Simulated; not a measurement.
# SnPtSe3: from a guess to a relaxed structure, part 2 of 3

Aim: relax a trial structure of SnPtSe3 and see where it ends.

DFT PBE, scalar-relativistic, plane waves, PAW. Earlier steps stand in the parts before.

## (4) Rough relaxation on the coarse mesh

The input, input.yaml:

```yaml
crystal:
  lattice:
    - [5.78201008, 0.0, 0.0]
    - [-2.89100504, 5.00736761, 0.0]
    - [0.0, 0.0, 5.1790032]
  atoms:
    - { symbol: Sn, position: [0.0, 0.0, 0.5] }
    - { symbol: Pt, position: [0.0, 0.0, 0.0] }
    - { symbol: Se, position: [0.5, 0.0, 0.0] }
    - { symbol: Se, position: [0.0, 0.5, 0.0] }
    - { symbol: Se, position: [0.5, 0.5, 0.0] }
basis:
  ecutwfc: 420
kpoints:
  mp_grid: { grid: [3, 3, 4] }
hamiltonian:
  xc: pbe
scf:
  occupations: { method: gaussian, width: 0.1 }
  lower_state_search: "off"
output:
  forces: true
  stress: true
  eigenvalues: true
relax:
  adjacent_minimum: "off"
  f_tol: 0.04
  max_steps: 70
  cell: { stress_tol: 0.4 }
```

Launch:

```bash
dft run input.yaml --threads 1 --pin off --max-ram 2560MiB --backend cpu --events-out ev --progress --plain --runs-dir out
```

The program printed:

```text
Warning: RAYON_NUM_THREADS=1 ignored (pool sized by the plan → 1); use --threads N
Engine: dft, x86_64-unknown-linux-gnu
Pseudopotentials: kind: paw
Pseudopotential: Sn, paw, valence charge 14, recommended cutoff 420 eV (normal), Sn.paw
Pseudopotential: Pt, paw, valence charge 18, recommended cutoff 420 eV (normal), Pt.paw
Pseudopotential: Se, paw, valence charge 16, recommended cutoff 420 eV (normal), Se.paw
Functional definition: PBE
  parameter kappa = 0.804
  parameter beta = 0.06672455060314922
  exchange = pbe_x(kappa = kappa, mu = beta*pi^2/3)
  correlation = pbe_c(beta = beta)
Crystal: 5 atoms, lattice volume = 149.946 Å³
Basis set: ecut = 420 eV, 2909 PW (Γ), exchange–correlation on 80×80×72 points (8 copies of the dense FFT grid, shifted against one another)
Bands: 48, of which v1, the nominal top of the filled ones, is band 40 counted from 1 (39 counted from 0)
Symmetry: 24 space group operations
Space group: P6/mmm (ITA 191), of the structure as read, at distance tolerance 5.3e-5 Å
k-points: 9 of 36
Non-local potential: Sn, projectors of the file, l = 0: 2, l = 1: 2, l = 2: 2, l = 3: 2
Non-local potential: Pt, projectors of the file, l = 0: 3, l = 1: 2, l = 2: 2, l = 3: 1
Non-local potential: Se, projectors of the file, l = 0: 2, l = 1: 2, l = 2: 3, l = 3: 1
PAW form: soft (Blöchl's): semilocal exchange-correlation on the pseudo side does not see the compensation charge
PAW one-centre angular grid: Sn, 590 points (default); XC on 64 Gauss nodes
PAW one-centre angular grid: Pt, 590 points (default); XC on 64 Gauss nodes
PAW one-centre angular grid: Se, 590 points (default); XC on 64 Gauss nodes
Initial density: superposition of atomic densities (neutral atoms: chi_scale 0, normalization atom), corrected by the library's trained network
Initial wavefunctions: pseudopotential atomic-orbital guess
Functional: x = pbe(κ = 0.804, μ = 0.2195149727645171), c = pbe(β = 0.06672455060314922)
SCF iter   1: F=—  HF=-34952.481095 eV  |F-HF|=—  |Δ(HF+E_count)|=         —  Δρ=1.11e-2  dr2=2.98e-1  ethr=1.77e-3  ⟨swp⟩=6.8  Hψ=1585  notcnv=0
preconditioner: auto → LDOS  [insulator: Δε(μ)=0.334 eV  Ē_g=7.975 eV  σ=0.100 eV  W_gap=0.64  n_scr=28 (ndim 8)  ℏωp=17.2 eV  f_vac=0.197  D(μ)=4.10/eV (n_scr^D=26)  ε∞_Penn≈5.6  β→1.0]
SCF iter   2: F=—  HF=-34952.415192 eV  |F-HF|=—  |Δ(HF+E_count)|=   6.59e-2  Δρ=4.50e-3  dr2=3.11e-2  ethr=3.73e-4  ⟨swp⟩=2.0  Hψ=690  notcnv=0  defer=22
SCF iter   3: F=—  HF=-34952.408586 eV  |F-HF|=—  |Δ(HF+E_count)|=   6.61e-3  Δρ=1.16e-3  dr2=1.31e-3  ethr=3.89e-5  ⟨swp⟩=2.0  Hψ=754  notcnv=0  defer=22
SCF iter   4: F=—  HF=-34952.408637 eV  |F-HF|=—  |Δ(HF+E_count)|=   5.09e-5  Δρ=2.25e-4  dr2=1.09e-4  ethr=1.64e-6  ⟨swp⟩=2.1  Hψ=764  notcnv=0  defer=22
SCF iter   5: F=—  HF=-34952.408633 eV  |F-HF|=—  |Δ(HF+E_count)|=   4.17e-6  Δρ=5.96e-5  dr2=5.91e-6  ethr=1.36e-7  ⟨swp⟩=2.0  Hψ=593  notcnv=0  defer=22
SCF iter   6: F=—  HF=-34952.408616 eV  |F-HF|=—  |Δ(HF+E_count)|=   1.72e-5  Δρ=2.21e-5  dr2=5.79e-7  ethr=7.39e-9  ⟨swp⟩=2.0  Hψ=600  notcnv=0  defer=22
SCF iter   7: F=-34952.408617 eV  HF=-34952.408617 eV  |F-HF|=9.78e-9  |Δ(HF+E_count)|=   5.46e-7  Δρ=3.96e-6  dr2=2.23e-8  ethr=1.25e-10  ⟨swp⟩=10.7  Hψ=1883  notcnv=0
SCF 1 converged in 7 iterations: F = -34952.408617 eV  dr2 = 2.23e-8
relax step   1: F+E_penalty+E_count = -34952.40861652 eV  Δ(F+E_penalty+E_count) = +0.000e0 eV  max|allowed force component| = 1.084e-28 eV/Å  Δτ_max = 0.0000 Å  P = -1.514 GPa  Ω = 149.946 Å³  (7 SCF iters, dr2 threshold 1.00e-7 eV, accepted)
Crystal: 5 atoms, lattice volume = 142.835 Å³
Basis set: ecut = 420 eV, 2825 PW (Γ), exchange–correlation on 80×80×72 points (8 copies of the dense FFT grid, shifted against one another)
Initial density: handed on by an earlier stage of this run
Initial wavefunctions: those handed on with the density
iter 1 solved again at ethr=6.64e-5 eV; its pass at ethr=3.10e-3 eV (dr2=5.31e-2 eV) is discarded
SCF iter   1: F=—  HF=-34952.434870 eV  |F-HF|=—  |Δ(HF+E_count)|=         —  Δρ=3.78e-3  dr2=5.17e-2  ethr=6.64e-5  ⟨swp⟩=1.0  Hψ=1848  notcnv=0
preconditioner: auto → LDOS  [metal: Δε(μ)=0.068 eV  Ē_g=8.236 eV  σ=0.100 eV  W_gap=0.35  n_scr=28 (ndim 8)  ℏωp=17.6 eV  f_vac=0.181  D(μ)=3.65/eV (n_scr^D=20)  β→1.0]
SCF iter   2: F=—  HF=-34952.425618 eV  |F-HF|=—  |Δ(HF+E_count)|=   9.25e-3  Δρ=2.74e-3  dr2=1.12e-2  ethr=6.46e-5  ⟨swp⟩=2.0  Hψ=559  notcnv=0
SCF iter   3: F=—  HF=-34952.424771 eV  |F-HF|=—  |Δ(HF+E_count)|=   8.48e-4  Δρ=1.04e-3  dr2=2.65e-3  ethr=1.40e-5  ⟨swp⟩=2.0  Hψ=771  notcnv=0
SCF iter   4: F=—  HF=-34952.424486 eV  |F-HF|=—  |Δ(HF+E_count)|=   2.85e-4  Δρ=4.95e-4  dr2=8.49e-4  ethr=3.32e-6  ⟨swp⟩=2.0  Hψ=560  notcnv=0
SCF iter   5: F=—  HF=-34952.424328 eV  |F-HF|=—  |Δ(HF+E_count)|=   1.58e-4  Δρ=8.66e-5  dr2=2.19e-5  ethr=1.06e-6  ⟨swp⟩=1.9  Hψ=500  notcnv=0
SCF iter   6: F=—  HF=-34952.424294 eV  |F-HF|=—  |Δ(HF+E_count)|=   3.39e-5  Δρ=1.67e-5  dr2=3.73e-7  ethr=6.25e-10  ⟨swp⟩=7.4  Hψ=2211  notcnv=0
SCF iter   7: F=-34952.424294 eV  HF=-34952.424294 eV  |F-HF|=7.09e-8  |Δ(HF+E_count)|=   2.79e-7  Δρ=6.14e-6  dr2=6.67e-8  ethr=4.66e-10  ⟨swp⟩=3.0  Hψ=1649  notcnv=0
SCF 2 converged in 7 iterations: F = -34952.424294 eV  dr2 = 6.67e-8
relax step   2: F+E_penalty+E_count = -34952.42429438 eV  Δ(F+E_penalty+E_count) = -1.568e-2 eV  max|allowed force component| = 4.312e-30 eV/Å  Δτ_max = 0.0000 Å  P = +1.214 GPa  Ω = 142.835 Å³  energy of the carried Pulay correction = +9.761e-4 eV  (7 SCF iters, dr2 threshold 5.00e-7 eV, accepted)
Crystal: 5 atoms, lattice volume = 145.829 Å³
Basis set: ecut = 420 eV, 2873 PW (Γ), exchange–correlation on 80×80×72 points (8 copies of the dense FFT grid, shifted against one another)
iter 1 solved again at ethr=1.26e-5 eV; its pass at ethr=3.10e-3 eV (dr2=1.01e-2 eV) is discarded
SCF iter   1: F=—  HF=-34952.436596 eV  |F-HF|=—  |Δ(HF+E_count)|=         —  Δρ=1.58e-3  dr2=9.98e-3  ethr=1.26e-5  ⟨swp⟩=1.0  Hψ=1832  notcnv=0
preconditioner: auto → LDOS  [insulator: Δε(μ)=0.273 eV  Ē_g=12.212 eV  σ=0.100 eV  W_gap=0.53  n_scr=28 (ndim 8)  ℏωp=19.9 eV  f_vac=0.189  D(μ)=3.83/eV (n_scr^D=20)  ε∞_Penn≈3.7  β→1.0]
SCF iter   2: F=—  HF=-34952.434695 eV  |F-HF|=—  |Δ(HF+E_count)|=   1.90e-3  Δρ=7.59e-4  dr2=7.10e-4  ethr=1.25e-5  ⟨swp⟩=2.0  Hψ=489  notcnv=0
SCF iter   3: F=—  HF=-34952.434716 eV  |F-HF|=—  |Δ(HF+E_count)|=   2.09e-5  Δρ=3.79e-4  dr2=3.28e-4  ethr=8.87e-7  ⟨swp⟩=2.0  Hψ=778  notcnv=0
SCF iter   4: F=—  HF=-34952.434643 eV  |F-HF|=—  |Δ(HF+E_count)|=   7.33e-5  Δρ=1.51e-4  dr2=8.26e-5  ethr=4.10e-7  ⟨swp⟩=2.0  Hψ=482  notcnv=0
SCF iter   5: F=—  HF=-34952.434629 eV  |F-HF|=—  |Δ(HF+E_count)|=   1.42e-5  Δρ=3.11e-5  dr2=2.91e-6  ethr=1.03e-7  ⟨swp⟩=2.0  Hψ=485  notcnv=0
SCF iter   6: F=-34952.434629 eV  HF=-34952.434629 eV  |F-HF|=3.65e-8  |Δ(HF+E_count)|=   2.31e-7  Δρ=8.20e-6  dr2=1.03e-7  ethr=6.25e-10  ⟨swp⟩=6.8  Hψ=1698  notcnv=0
SCF 3 converged in 6 iterations: F = -34952.434629 eV  dr2 = 1.03e-7
relax step   3: F+E_penalty+E_count = -34952.43462884 eV  Δ(F+E_penalty+E_count) = -1.033e-2 eV  max|allowed force component| = 4.209e-30 eV/Å  Δτ_max = 0.0000 Å  P = -0.021 GPa  Ω = 145.829 Å³  energy of the carried Pulay correction = +5.479e-4 eV  (6 SCF iters, dr2 threshold 5.00e-7 eV, accepted)
Initial wavefunctions: pseudopotential atomic-orbital guess (no wavefunctions were taken with the density)
iter 1 solved again at ethr=8.85e-8 eV; its pass at ethr=3.10e-3 eV (dr2=7.08e-5 eV) is discarded
SCF iter   1: F=—  HF=-34952.434133 eV  |F-HF|=—  |Δ(HF+E_count)|=         —  Δρ=3.21e-5  dr2=3.73e-7  ethr=8.85e-8  ⟨swp⟩=4.0  Hψ=2651  notcnv=0
preconditioner: auto → LDOS  [insulator: Δε(μ)=0.282 eV  Ē_g=12.222 eV  σ=0.100 eV  W_gap=0.59  n_scr=28 (ndim 8)  ℏωp=19.9 eV  f_vac=0.189  D(μ)=4.06/eV (n_scr^D=26)  ε∞_Penn≈3.7  β→1.0]
SCF iter   2: F=—  HF=-34952.434087 eV  |F-HF|=—  |Δ(HF+E_count)|=   4.59e-5  Δρ=1.06e-5  dr2=1.18e-7  ethr=4.66e-10  ⟨swp⟩=2.0  Hψ=793  notcnv=0
SCF iter   3: F=—  HF=-34952.434087 eV  |F-HF|=—  |Δ(HF+E_count)|=   9.28e-8  Δρ=2.79e-6  dr2=1.15e-8  ethr=1.47e-10  ⟨swp⟩=2.0  Hψ=793  notcnv=0
SCF iter   4: F=-34952.434087 eV  HF=-34952.434087 eV  |F-HF|=6.55e-11  |Δ(HF+E_count)|=  6.26e-10  Δρ=8.90e-7  dr2=1.09e-9  ethr=4.00e-12  ⟨swp⟩=6.3  Hψ=1738  notcnv=0
SCF 4 converged in 4 iterations: F = -34952.434087 eV  dr2 = 1.09e-9
relax step   4: F+E_penalty+E_count = -34952.43408734 eV  Δ(F+E_penalty+E_count) = +5.415e-4 eV  max|allowed force component| = 1.288e-30 eV/Å  Δτ_max = 0.0000 Å  P = -0.019 GPa  Ω = 145.829 Å³  stress off target by 1.53e-1 GPa  SCF on the basis re-selected at this cell (its energy is not comparable with the rows above)  (4 SCF iters)
basis re-selected at this cell: Δ(F+E_penalty+E_count) = +5.415e-4 eV, ΔP = +0.002 GPa vs the last step (what re-selecting the basis moved, of the pressure what is left beyond the Pulay correction that the steps carried, after the strain that the cell walked since its last selection, with what the two solves' SCF thresholds leave and, on support functions, any second-order correction that the steps lacked; it is no measure of the basis error at this ecutwfc). This SCF's stress stands 1.53e-1 GPa from its target on what of the cell is left free (relax.cell.stress_tol is 4.00e-1 GPa) and its largest allowed force component is 1.29e-30 eV/Å (relax.f_tol is 4.00e-2 eV/Å): within both
SCF converged after 4 iterations
Free energy (F): -34952.434087 eV
Harris-Foulkes:  -34952.434087 eV  (|F-HF|=6.55e-11)
Internal energy: -34952.413800 eV  (E = F + TS)
E sigma→0 (E₀):  -34952.423944 eV
Entropy (-TS):   -0.020287 eV (-4.057 meV/atom)
Fermi energy:    7.850970 eV
--- Per-component energies (eV) ---
  E_band       = -1720.307190
  E_kinetic    = 1172.572666
  E_local      = -12744.197212  (includes V_loc(G=0)·N_el)
  E_nonlocal   = -1614.668134
  E_hartree    = 6071.962675
  E_xc         = -953.575577
  E_vxc        = -688.348535  (∫ρ·V_xc dr)
  E_paw        = -19325.013016  (= ΣΔE_a)
  E_vpaw       = 10.411176  (= ΣTr[D̂ρ^β])
  E_aug_tail   = -0.001620  (compensation charges beyond the density's cutoff)
  E_ewald      = -7559.493582
  E_smearing   = -0.020287  (= −TS)
  E_closure    = 0.000000  (closes the sum)
  Σ components = -34952.434087   (vs F -34952.434087, Δ=0.00e0)
--- Forces (eV/Å), atoms counted from 1 ---
  atom   1  Sn     0.00000000     0.00000000     0.00000000
  atom   2  Pt     0.00000000    -0.00000000     0.00000000
  atom   3  Se     0.00000000     0.00000000     0.00000000
  atom   4  Se    -0.00000000     0.00000000     0.00000000
  atom   5  Se     0.00000000    -0.00000000     0.00000000
  max |Σ_I F_I| component: 1.45e-30 eV/Å
--- Stress (GPa, compression-positive) ---
       -0.105274       0.000000       0.000000
        0.000000      -0.105274      -0.000000
        0.000000      -0.000000       0.152755
  P = ⅓ Tr σ = -0.0193 GPa (-0.193 kbar)
--- Band table (eV; the first three rows and the last of 9) ---
  k-point 0: bands = ["-90.7909", "-45.0505", "-45.0505", "-45.0448", "-40.4215", "-40.4186", "-40.4186", "-40.4092", "-40.4092", "-40.3962", "-40.2005", "-40.2005", "-40.1978", "-40.1348", "-40.1281", "-40.1281", "-40.0868", "-40.0756", "-40.0756", "-14.5279", "-14.5279", "-14.4373", "-14.3787", "-14.3787", "-6.9478", "-3.9864", "-3.9864", "-0.4183", "1.6669", "2.7546", "2.7546", "4.0263", "4.5020", "4.5020", "5.0089", "5.0089", "5.3275", "7.2140", "7.2140", "8.2697", "8.4798", "8.8980", "8.8980", "9.0079", "10.8223", "10.8223", "12.5514", "14.2548"]
  k-point 1: bands = ["-90.7909", "-45.0505", "-45.0505", "-45.0458", "-40.4215", "-40.4186", "-40.4186", "-40.4092", "-40.4092", "-40.3962", "-40.2005", "-40.2005", "-40.1978", "-40.1348", "-40.1281", "-40.1281", "-40.0868", "-40.0756", "-40.0756", "-14.5278", "-14.5278", "-14.4112", "-14.3764", "-14.3764", "-6.9300", "-3.9805", "-3.9805", "-0.1344", "1.6789", "2.8266", "2.8266", "3.4138", "4.2746", "4.2746", "5.0085", "5.0085", "5.2402", "6.1563", "7.0512", "7.0512", "9.0153", "9.1136", "9.1136", "10.7656", "10.7656", "11.1572", "13.3818", "14.3811"]
  k-point 2: bands = ["-90.7909", "-45.0505", "-45.0505", "-45.0468", "-40.4215", "-40.4186", "-40.4186", "-40.4092", "-40.4092", "-40.3962", "-40.2005", "-40.2005", "-40.1978", "-40.1348", "-40.1281", "-40.1281", "-40.0868", "-40.0756", "-40.0756", "-14.5278", "-14.5278", "-14.3850", "-14.3741", "-14.3741", "-6.9120", "-3.9747", "-3.9747", "0.3012", "1.6910", "2.5928", "2.9185", "2.9185", "4.0430", "4.0430", "4.9721", "5.0082", "5.0082", "5.6677", "6.9019", "6.9019", "9.0227", "9.3088", "9.3088", "10.7041", "10.7041", "12.8823", "13.9420", "14.6701"]
  k-point 8: bands = ["-90.7909", "-45.0507", "-45.0507", "-45.0468", "-40.4173", "-40.4158", "-40.4158", "-40.4102", "-40.4065", "-40.4065", "-40.2005", "-40.1991", "-40.1991", "-40.1315", "-40.1315", "-40.1282", "-40.0812", "-40.0812", "-40.0757", "-14.5276", "-14.5276", "-14.3848", "-14.3743", "-14.3743", "-5.6837", "-5.6837", "-4.1936", "0.5672", "1.9334", "2.8828", "2.8828", "2.9939", "3.4388", "3.4388", "5.5379", "5.5379", "6.0219", "6.0219", "7.1072", "8.1309", "8.1309", "8.6127", "9.8044", "9.8044", "10.3527", "13.9044", "13.9044", "14.3103"]
--- Relaxed structure (3 steps of the walk, 3 accepted, 1 SCFs on fresh bases) ---
  F+E_penalty+E_count = -34952.43408734 eV   max|allowed force component| = 1.288e-30 eV/Å   (the final SCF, on the basis selected at the relaxed cell)
  cell:  # Å, volume = 145.8285 Å³
    - [5.707892656984685, 2.235818542698204e-33, 6.986932945931888e-35]
    - [-2.8539463284923423, 4.943180043023394, 4.491342493275775e-34]
    - [6.258264444327308e-35, 7.509917333192771e-34, 5.168448759968397]
  atoms:
    - { symbol: Sn, position: [4.044231308362543e-34, 7.660333272307516e-35, 0.5] }
    - { symbol: Pt, position: [4.662179823436413e-34, 2.532076688335958e-35, -1.0295115178936058e-84] }
    - { symbol: Se, position: [0.5, -7.884694497856272e-35, 0.0] }
    - { symbol: Se, position: [-3.776929260498759e-69, 0.5, -5.345529420184391e-51] }
    - { symbol: Se, position: [0.5, 0.5, 0.0] }
```

Run time: 18 s. Hardware: 1 thread of Intel Xeon Platinum 8259CL at 2.50GHz (Skylake/Cascade Lake), shared host; peak memory 0.51 GiB.

The steps of the relaxation:

```
step  E - E(step 1) (eV/cell)  largest force component (eV/Å)  pressure (GPa)  volume (Å³)
   1                   0.0000                          0.0000           -1.51       149.95
   2                  -0.0157                          0.0000            1.21       142.84
   3                  -0.0260                          0.0000           -0.02       145.83
   4                  -0.0255                          0.0000           -0.02       145.83
```

Step 1 is the start. Step 4 repeats the geometry before it on a plane-wave basis chosen anew for that cell, so its energy need not be comparable with the rows above.

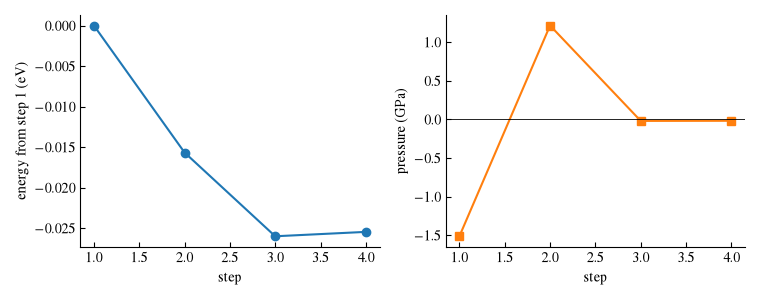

Energy and pressure along the relaxation.

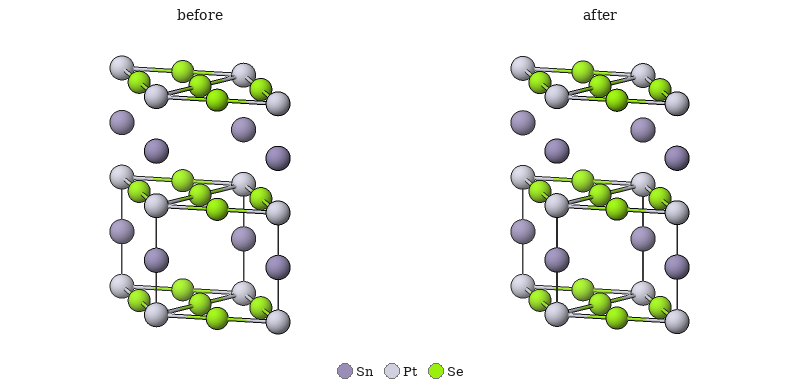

Before and after, at one scale. The change is too small to see at this scale.

|  | before | after | change |
| --- | --- | --- | --- |
| a (Å) | 5.782 | 5.708 | -1.3 % |
| b (Å) | 5.782 | 5.708 | -1.3 % |
| c (Å) | 5.179 | 5.168 | -0.2 % |
| volume (Å³/atom) | 29.99 | 29.17 | -2.7 % |
| shortest distance (Å) | 2.590 | 2.584 | -0.2 % |
| space group (0.01 Å) | P6/mmm | P6/mmm | same |

Forces and stress were held to the start's 24 operations: a distortion of lower symmetry was not tested.

(Part 2 of 3 ends here.)
